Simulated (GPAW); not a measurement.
**Geometry relaxation, with input and output: SiPH3O (part 1 of 5)**

- system: SiPH3O, SMILES O1[SiH2]P1
- method: PBE/real-space grid, RKS, dispersion D3(0), scalar-relativistic datasets (GPAW 26.7.0)

The geometry comes from this level: GFN2-xTB.

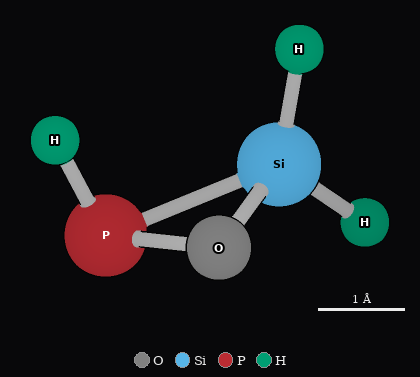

**Figure 1.** The structure as given in the input (ball-and-stick view, seen at a tilt). Bond lengths as drawn: H–P 1.41 Å, H–Si 1.45 Å, O–P 1.74 Å, O–Si 1.64 Å and P–Si 2.19 Å.

**Input (relax.py)**
```python
import numpy as np
from ase import Atoms
from ase.calculators.mixing import SumCalculator
from ase.io import write
from ase.optimize import BFGSLineSearch
from ase.units import Bohr
from dftd3.ase import DFTD3
from gpaw import GPAW
from gpaw.utilities.adjust_cell import adjust_cell

# Structure
positions_bohr = np.array(
              [[  1.499139,  -1.709238,   0.301185],
               [ -0.552632,   0.003609,  -1.282406],
               [ -0.325411,  -0.587043,   2.805639],
               [ -2.363575,  -1.498288,  -2.676268],
               [  0.559378,   2.235508,  -2.417659],
               [  1.183120,   1.555452,   3.269510]])
atoms = Atoms(['O', 'Si', 'P', 'H', 'H', 'H'], positions=positions_bohr * Bohr)
adjust_cell(atoms, 4.5, h=0.18)

# Ground state
gpaw_calc = GPAW(mode='fd', h=0.18, maxiter=100, xc='PBE', txt='-')
atoms.calc = SumCalculator([DFTD3(method='PBE', damping='d3zero'), gpaw_calc])

opt = BFGSLineSearch(atoms, trajectory='mol.traj')
converged = opt.run(fmax=0.05, steps=60)
print('Converged:', converged)
print(f'Final energy            {atoms.get_potential_energy():.5f} eV')
print(f'r(P2-Si1): {atoms.get_distance(2, 1):.4f} Ang')
print(f'r(H3-Si1): {atoms.get_distance(3, 1):.4f} Ang')
write('relaxed.xyz', atoms)
```

Machine: 1 thread of Intel Xeon (Sapphire Rapids), 64 GiB of memory available, shared host.

Launched with:
```bash
python3 relax.py
```

**What the program printed**
```
__  _  _
 | _ |_)|_||  |
 |__||  | ||/\| - 26.7.0

units:  Angstrom and eV
cores:  1
OpenMP: False

Versions:
  Python: 3.12.14
  ASE:    3.29.0
  Numpy:  2.5.5
  Scipy:  1.18.1
  Libxc:  7.0.0

        _gpaw.cpython-312-x86_64-linux-gnu.so

Input parameters:
  mode=FD(),
  h=0.18,
  maxiter=100,
  xc=XC(name='PBE')

Diagonalizing LCAO Hamiltonian
Converting LCAO to fd mode
        .---------------------------.
       /|                           |
      / |                           |
     /  |                           |
    /   |                           |
   /    |                           |
  /     |                           |
 *      |                           |
 |      |                           |
 |      |            H              |
 |      |         P                 |
 |      |                           |
 |      |         SiO               |
 |      |      H                    |
 |      |                           |
 |      .---------------------------.
 |     /                           /
 |    /                           /
 |   /                           /
 |  /                           /
 | /                           /
 |/                           /
 *---------------------------*

Atoms  # Å, Bohr magnetons
|   | symbol |        x |        y |        z |    initial magnetic moments |
|---|--------|----------|----------|----------|-----------------------------|
| 0 |      O | 6.782030 | 4.716265 | 6.122415 | ( 0.0000,  0.0000,  0.0000) |
| 1 |     Si | 5.696280 | 5.622665 | 5.284415 | ( 0.0000,  0.0000,  0.0000) |
| 2 |      P | 5.816520 | 5.310105 | 7.447715 | ( 0.0000,  0.0000,  0.0000) |
| 3 |      H | 4.737970 | 4.827895 | 4.546815 | ( 0.0000,  0.0000,  0.0000) |
| 4 |      H | 6.284730 | 6.803735 | 4.683665 | ( 0.0000,  0.0000,  0.0000) |
| 5 |      H | 6.614800 | 6.443865 | 7.693185 | ( 0.0000,  0.0000,  0.0000) |

Unit cell  # Å
| periodic |         x |         y |         z |   lengths |    angles |
|----------|-----------|-----------|-----------|-----------|-----------|
|       no | 11.520000 |  0.000000 |  0.000000 | 11.520000 | 90.000000 |
|       no |  0.000000 | 11.520000 |  0.000000 | 11.520000 | 90.000000 |
|       no |  0.000000 |  0.000000 | 12.240000 | 12.240000 | 90.000000 |

Number of symmetries: 1
Symmetry operations  # r_c * U_cc + t_c -> r_c
|   | kind |            matrix            |
|---|------|------------------------------|
| 0 |  E   |  1, 0, 0,  0, 1, 0,  0, 0, 1 |

BZ-sampling:
  Number of BZ points: 1
  Number of IBZ points: 1

  Monkhorst-Pack size: [1, 1, 1]
  Monkhorst-Pack shift: [0, 0, 0]

K-points  # in reciprocal-cell coordinates
|   |                                coordinates |     weight |
|---|--------------------------------------------|------------|
| 0 | (  0.00000000,   0.00000000,   0.00000000) | 1.00000000 |

Uniform wave function grid shape: (np.int64(63), np.int64(63), np.int64(67))
Spin-components: 1 (collinear spins)
Bands:           15
Projectors:      24
Spin-degeneracy: 2
Datatype:        float64

  Storage: CPU
  Wave functions: 31_910_760 bytes (31_910_760 per core)

Parallelization:
  kpt:    1
  domain: 1
  band:   1

Density:
  Valence electrons: 18.0
  Components: 1
  Grid points: [64 64 68]
  Charge: 0.0  # |e|

Potential:
  Grid points: [64 64 68]

species:
  O:
    name:    Oxygen
    Z:       8.0
    valence: 6
    core:    2
    charge:  0.0  # [|e|]
    file:    O.PBE.gz
    compensation charges:
      type: gauss
      rc: 0.21  # [Å]
      lmax: 2
    cutoffs:
      filter: 1.17  # [Å]
      core: 0.83  # [Å]
    projectors
    | kind |    occ | energy [eV] | rcut [Å] |
    |------|--------|-------------|----------|
    |   2s |  2.000 |     -23.961 |    0.688 |
    |   2p |  4.000 |      -9.029 |    0.598 |
    |    s |        |       3.251 |    0.688 |
    |    p |        |      18.182 |    0.598 |
    |    d |        |       0.000 |    0.619 |

    Using partial waves for O as LCAO basis

  Si:
    name:    Silicon
    Z:       14.0
    valence: 4
    core:    10
    charge:  0.0  # [|e|]
    file:    Si.PBE.gz
    compensation charges:
      type: gauss
      rc: 0.33  # [Å]
      lmax: 2
    cutoffs:
      filter: 1.86  # [Å]
      core: 2.06  # [Å]
    projectors
    | kind |    occ | energy [eV] | rcut [Å] |
    |------|--------|-------------|----------|
    |   3s |  2.000 |     -10.812 |    1.058 |
    |   3p |  2.000 |      -4.081 |    1.058 |
    |    s |        |      16.399 |    1.058 |
    |    p |        |      23.130 |    1.058 |
    |    d |        |       0.000 |    1.058 |

    Using partial waves for Si as LCAO basis

  P:
    name:    Phosphorus
    Z:       15.0
    valence: 5
    core:    10
    charge:  0.0  # [|e|]
    file:    P.PBE.gz
    compensation charges:
      type: gauss
      rc: 0.30  # [Å]
      lmax: 2
    cutoffs:
      filter: 1.69  # [Å]
      core: 1.81  # [Å]
    projectors
    | kind |    occ | energy [eV] | rcut [Å] |
    |------|--------|-------------|----------|
    |   3s |  2.000 |     -13.968 |    0.953 |
    |   3p |  3.000 |      -5.506 |    0.953 |
    |    s |        |      13.244 |    0.953 |
    |    p |        |      21.705 |    0.953 |
    |    d |        |       0.000 |    0.953 |

    Using partial waves for P as LCAO basis

  H:
    name:    Hydrogen
    Z:       1.0
    valence: 1
    core:    0
    charge:  0.0  # [|e|]
    file:    H.PBE.gz
    compensation charges:
      type: gauss
      rc: 0.15  # [Å]
      lmax: 2
    cutoffs:
      filter: 0.85  # [Å]
      core: 0.53  # [Å]
    projectors
    | kind |    occ | energy [eV] | rcut [Å] |
    |------|--------|-------------|----------|
    |   1s |  1.000 |      -6.494 |    0.476 |
    |    s |        |      20.717 |    0.476 |
    |    p |        |       0.000 |    0.476 |

    Using partial waves for H as LCAO basis

Reference energy: -19267.580697  # eV

eigensolver:
  PPCG
  Converge bands: occupied
  niter=2

density mixing:
  MSR1-Mixer
  Pratt-step length: 0.05
  Maximum mixing coefficient: 0.75
  Old densities: 10
  SVD Regularization: 0.005
  Good broyden scale: 1.0
  Trust region scale: 1.0
  Backstep threshold: 4.0
  History deletion threshold: 6.0
  Fourier metric: weight=20.0, sigma=0.015

occupation numbers:
  # Zero width

FastPoissonSolver using
    Stencil: 6*3+1=19 point O(h^6) finite-difference Laplacian
    FFT axes: []
    FST axes: [np.int64(0), np.int64(1), np.int64(2)]

xc functional:
  name: PBE with 2 nearest neighbor stencil
interpolation: tri-quintic # 5. degree polynomial

Initialization done in: 3.225 s

convergence criteria:
- Maximum [total energy] change in last 3 cyles: 0.0005 eV / valence electron
- Maximum integral of absolute [dens]ity change: 0.0001 electrons / valence electron
- Maximum integral of absolute [eigenst]ate change: 4e-08 eV^2 / valence electron
maximum number of iterations: 100

SCF iterations
|iter     |     time |      energy | eigst |  dens |
|---------|----------|-------------|-------|-------|
|iter:   1| 00:00:04 |  -29.505843 | +1.15 |       |
|iter:   2| 00:00:06 |  -29.074737 | +0.07 | -0.65 |
|iter:   3| 00:00:08 |  -27.328332 | +0.39 | -0.69 |
|iter:   4| 00:00:09 |  -27.277501 | -0.24 | -1.18 |
|iter:   5| 00:00:11 |  -27.261573 | -1.06 | -1.57 |
|iter:   6| 00:00:13 |  -27.263303 | -1.86 | -2.12 |
|iter:   7| 00:00:14 |  -27.263531c| -2.86 | -2.54 |
|iter:   8| 00:00:16 |  -27.263566c| -3.60 | -3.00 |
|iter:   9| 00:00:18 |  -27.263570c| -4.42 | -3.60 |
|iter:  10| 00:00:19 |  -27.263570c| -5.11 | -4.09c|
|iter:  11| 00:00:21 |  -27.263570c| -5.84 | -4.58c|
|iter:  12| 00:00:23 |  -27.263570c| -6.53 | -5.00c|
|iter:  13| 00:00:25 |  -27.263570c| -7.21 | -5.52c|
|iter:  14| 00:00:26 |  -27.263570c| -7.52c| -5.90c|

Converged in 14 steps
SCF loop duration: 22.572 s (1.612 s/step)
Energy contributions relative to reference atoms: (reference = -19267.580697)

Energy contributions:
  Kinetic:          37.569347
  Coulomb:         -38.110159
  Zero:              0.423127
  External:          0.000000
  Xc:              -27.145884
  Entropy:           0.000000
  Spinorbit:         0.000000
  ----------------------------
  Free energy:     -27.263570
  Extrapolated:    -27.263570

dipole moment: (-0.166120, 0.255414, -0.215522)  # |e|*Ang

Fermi level: -4.003
Eigenvalues  # (at kpt = [0.000, 0.000, 0.000])
| band index |      eig [eV] | occ [0-2] |
|------------|---------------|-----------|
|          0 |       -25.176 |     2.000 |
|          1 |       -15.046 |     2.000 |
|          2 |       -13.323 |     2.000 |
|          3 |       -10.722 |     2.000 |
|          4 |        -9.943 |     2.000 |
|          5 |        -9.669 |     2.000 |
|          6 |        -8.312 |     2.000 |
|          7 |        -6.750 |     2.000 |
|          8 |        -6.024 |     2.000 |
|          9 |        -1.982 |     0.000 |
|         10 |        -1.835 |     0.000 |
|         11 |        -0.713 |     0.000 |
|         12 |         0.100 |     0.000 |
|         13 |         0.345 |     0.000 |
|         14 |         0.573 |     0.000 |

Gap: 4.042 eV
Transition (v -> c):
  (s=0, k=0, n=8, [0.00, 0.00, 0.00]) -> (s=0, k=0, n=9, [0.00, 0.00, 0.00])
No difference between direct/indirect transitions
vacuum-level: 0.000  # V

Forces  # eV/Ang
|        x |        y |        z |
|----------|----------|----------|
|  1.29536 | -1.27047 |  0.31427 |  # O    0
| -0.63211 |  0.60414 |  0.48893 |  # Si   1
| -0.56317 | -0.36498 |  0.09079 |  # P    2
| -0.52181 | -0.25501 | -0.59642 |  # H    3
|  0.15091 |  0.56127 | -0.51059 |  # H    4
|  0.25947 |  0.71609 |  0.20545 |  # H    5

Force computation time: 0.084  # s
                Step[ FC]     Time          Energy          fmax
BFGSLineSearch:    0[  0] 00:00:26      -27.292285       1.8413
        .---------------------------.
       /|                           |
      / |                           |
     /  |                           |
    /   |                           |
   /    |                           |
  /     |                           |
 *      |                           |
 |      |                           |
 |      |            H              |
 |      |         P                 |
 |      |                           |
 |      |         SiHO              |
 |      |                           |
 |      |      H                    |
 |      .---------------------------.
 |     /                           /
 |    /                           /
 |   /                           /
 |  /                           /
 | /                           /
 |/                           /
 *---------------------------*

Atoms  # Å, Bohr magnetons
|   | symbol |        x |        y |        z |    initial magnetic moments |
|---|--------|----------|----------|----------|-----------------------------|
| 0 |      O | 6.911439 | 4.588934 | 6.153162 | ( 0.0000,  0.0000,  0.0000) |
| 1 |     Si | 5.632909 | 5.682964 | 5.332879 | ( 0.0000,  0.0000,  0.0000) |
| 2 |      P | 5.760226 | 5.273581 | 7.457196 | ( 0.0000,  0.0000,  0.0000) |
| 3 |      H | 4.685896 | 4.802353 | 4.487158 | ( 0.0000,  0.0000,  0.0000) |
| 4 |      H | 6.299920 | 6.859769 | 4.632732 | ( 0.0000,  0.0000,  0.0000) |
| 5 |      H | 6.640806 | 6.516034 | 7.714326 | ( 0.0000,  0.0000,  0.0000) |

Unit cell  # Å
| periodic |         x |         y |         z |   lengths |    angles |
|----------|-----------|-----------|-----------|-----------|-----------|
|       no | 11.520000 |  0.000000 |  0.000000 | 11.520000 | 90.000000 |
|       no |  0.000000 | 11.520000 |  0.000000 | 11.520000 | 90.000000 |
|       no |  0.000000 |  0.000000 | 12.240000 | 12.240000 | 90.000000 |

Initialization done in: 0.810 s

convergence criteria:
- Maximum [total energy] change in last 3 cyles: 0.0005 eV / valence electron
- Maximum integral of absolute [dens]ity change: 0.0001 electrons / valence electron
- Maximum integral of absolute [eigenst]ate change: 4e-08 eV^2 / valence electron
maximum number of iterations: 100

SCF iterations
|iter     |     time |      energy | eigst |  dens |
|---------|----------|-------------|-------|-------|
|iter:   1| 00:00:28 |  -39.780410 | +0.61 |       |
|iter:   2| 00:00:29 |  -39.087705 | -0.53 | -1.13 |
|iter:   3| 00:00:31 |  -33.121893 | -0.25 | -1.16 |
|iter:   4| 00:00:32 |  -29.249023 | -0.75 | -1.65 |
|iter:   5| 00:00:34 |  -27.573196 | -1.37 | -1.99 |
|iter:   6| 00:00:36 |  -27.208450 | -1.75 | -2.24 |
|iter:   7| 00:00:37 |  -26.873077 | -2.88 | -2.68 |
|iter:   8| 00:00:39 |  -26.905647 | -3.77 | -3.03 |
|iter:   9| 00:00:41 |  -26.895914 | -4.83 | -3.57 |
|iter:  10| 00:00:42 |  -26.898693 | -5.34 | -3.99 |
|iter:  11| 00:00:44 |  -26.897686c| -6.15 | -4.43c|
|iter:  12| 00:00:45 |  -26.897903c| -7.12 | -4.92c|
|iter:  13| 00:00:47 |  -26.897859c| -7.74c| -5.51c|

Converged in 13 steps
SCF loop duration: 19.945 s (1.534 s/step)
Energy contributions relative to reference atoms: (reference = -19267.580697)

Energy contributions:
  Kinetic:          16.841067
  Coulomb:         -22.029011
  Zero:              0.433856
  External:          0.000000
  Xc:              -22.143771
  Entropy:           0.000000
  Spinorbit:         0.000000
  ----------------------------
  Free energy:     -26.897859
  Extrapolated:    -26.897859

dipole moment: (-0.332391, 0.363366, -0.122630)  # |e|*Ang

Fermi level: -4.358
Eigenvalues  # (at kpt = [0.000, 0.000, 0.000])
| band index |      eig [eV] | occ [0-2] |
|------------|---------------|-----------|
|          0 |       -23.506 |     2.000 |
|          1 |       -15.130 |     2.000 |
|          2 |       -12.884 |     2.000 |
|          3 |       -10.068 |     2.000 |
|          4 |        -9.309 |     2.000 |
|          5 |        -8.851 |     2.000 |
|          6 |        -8.054 |     2.000 |
|          7 |        -6.812 |     2.000 |
|          8 |        -6.307 |     2.000 |
|          9 |        -2.409 |     0.000 |
|         10 |        -2.236 |     0.000 |
|         11 |        -1.178 |     0.000 |
|         12 |        -0.315 |     0.000 |
|         13 |        -0.116 |     0.000 |
|         14 |         0.353 |     0.000 |
```

Run time: the GPAW run behind this (6 atoms in its input) took 3.6 min of wall time on one thread of Intel Xeon Platinum 8488C (Sapphire Rapids). The machine was shared with other jobs, which can slow a run.
